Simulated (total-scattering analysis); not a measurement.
# Nearest neighbours in liquid C

Liquid C at 6500 K, in a periodic box of 64 atoms; ab initio molecular dynamics, DFT, PBE, plane waves, PAW, Nose-Hoover chain, no spin, fixed volume, run in the unnamed code. The density is 2.00 g/cm³, the mean pressure 10.0 GPa. All curves are averages over 1.0 ps. Such a short run of a small cell gives bond lengths well, but not slow rearrangements or the number of rare bonds. It starts from the last frame of a classical run.

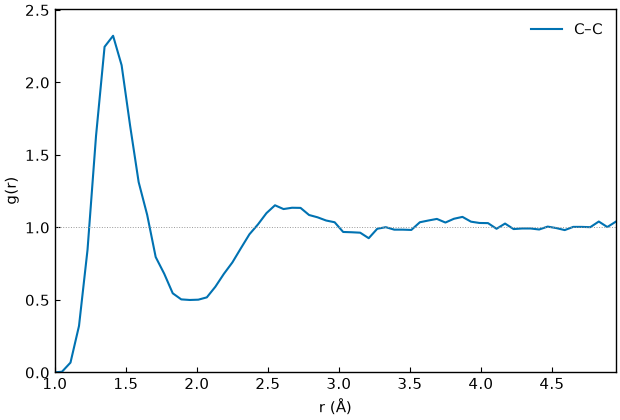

The C–C curve has its first peak at 1.39 Å and its first minimum at 1.98 Å. Counting up to there gives 2.84 C atoms around each C. g(r) doesn't fall to zero there (it stays at 0.51), so the count depends somewhat on where the shell is taken to end.

Values given without a source come from calculations.

The run (unnamed code, dynamics of 1843 steps, PBE, C, 64 atoms, k-mesh 1×1×1, cutoff 420 eV) took 61 min on 4 threads of Arm Neoverse V2, shared host.
